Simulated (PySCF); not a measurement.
**Atomic calculation for Sc**

- system: Sc, configuration 1s2 2s2 2p6 3s2 3p6 3d2 4s1, multiplicity 2.
- method: unrestricted wB97M-V, aug-cc-pwCVTZ-DK, spin-free X2C-1e, Gaussian nucleus (PySCF)

Key numbers:

| quantity | value |
| --- | --- |
| outcome | converged |
| total energy | −764.078124 hartree |
| ⟨S²⟩ | 1.750 |
| ⟨L²⟩ | 12.01 |
| SCF iterations | 10 |
| hardware | 1 CPU thread, shared host |
| CPU time | 35 s (integrals apart) |

Notes:

This is not the ground configuration of the species. ⟨S²⟩ is 1.75 where a pure state of this multiplicity has 0.75, so the determinant is spin-contaminated.

Input:
```python
from pyscf import gto, scf, dft, mp, cc
import basis_set_exchange as bse
mol = gto.M(atom="Sc 0 0 0", charge=0, spin=1, symmetry="D2h",
            basis=gto.basis.parse(bse.get_basis("aug-cc-pwCVTZ-DK", elements=["Sc"], fmt="nwchem")),
            nucmod="G")
mf = dft.UKS(mol, xc="WB97M_V").sfx2c1e()
mf.irrep_nelec = {'Ag': (4, 4), 'B1g': (1, 0), 'B1u': (2, 2), 'B2u': (2, 2), 'B3u': (2, 2)}
mf.kernel()
```

The script is an equivalent of what the driver set up; the driver started from orbitals of its own, so the log can be shorter than this script's would be, and it computed the properties (radii, ⟨L²⟩, response) afterwards. It held the occupations shell by shell, which the script's counts by irreducible representation don't always enforce.

Log (extracts):
```
damping factor = 0
level_shift factor = 0
DIIS = <class 'pyscf.scf.diis.CDIIS'>
diis_start_cycle = 1
diis_space = 10
diis_damp = 0
SCF conv_tol = 1e-09
SCF conv_tol_grad = None
number electrons alpha = 11  beta = 10
XC functionals = WB97M_V
    N. Mardirossian and M. Head-Gordon.,  J. Chem. Phys. 144, 214110 (2016)
NLC functional = WB97M_V
cycle= 1 E= -764.0769622194  delta_E= -0.007  |g|= 0.0172  |ddm|= 1.02
cycle= 2 E= -764.077787143139  delta_E= -0.000825  |g|= 0.0092  |ddm|= 0.29
cycle= 3 E= -764.078044585831  delta_E= -0.000257  |g|= 0.00453  |ddm|= 0.0867
cycle= 4 E= -764.078110415362  delta_E= -6.58e-05  |g|= 0.00224  |ddm|= 0.028
cycle= 5 E= -764.078123671241  delta_E= -1.33e-05  |g|= 0.000274  |ddm|= 0.043
cycle= 6 E= -764.078123816125  delta_E= -1.45e-07  |g|= 4.22e-05  |ddm|= 0.0161
cycle= 7 E= -764.078123820093  delta_E= -3.97e-09  |g|= 1.74e-05  |ddm|= 0.00102
cycle= 8 E= -764.078123823572  delta_E= -3.48e-09  |g|= 2.16e-05  |ddm|= 0.000156
cycle= 9 E= -764.078123816184  delta_E= 7.39e-09  |g|= 4.3e-06  |ddm|= 0.000455
cycle= 10 E= -764.078123815942  delta_E= 2.42e-10  |g|= 2.97e-07  |ddm|= 0.000149
converged SCF energy = -764.078123815942  <S^2> = 1.7503628  2S+1 = 2.8286836
```

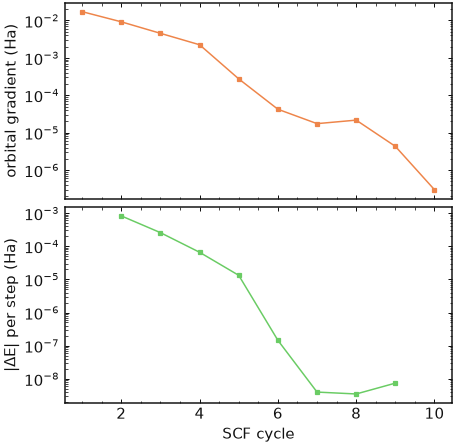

Figure 1. Convergence: orbital gradient and change of the energy from step to step (the smallest changes aren't drawn) against the SCF cycle. The residual falls almost steadily, with no more than small rises or pauses. It goes from 0.017 to 3.0×10⁻⁷ in 10 steps.

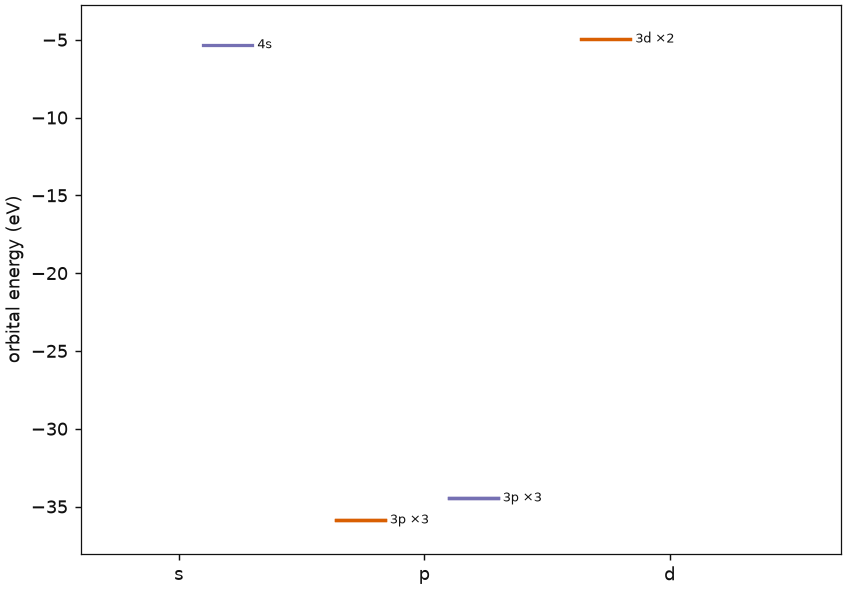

Figure 2. Orbital energies of the mean field, from the top down to −35.9 eV, by angular momentum, α spin at the left of each column and β at the right; ×n counts the orbitals under one label. The highest filled orbital is 3d α at −4.93 eV, the lowest empty one s α at −1.03 eV.
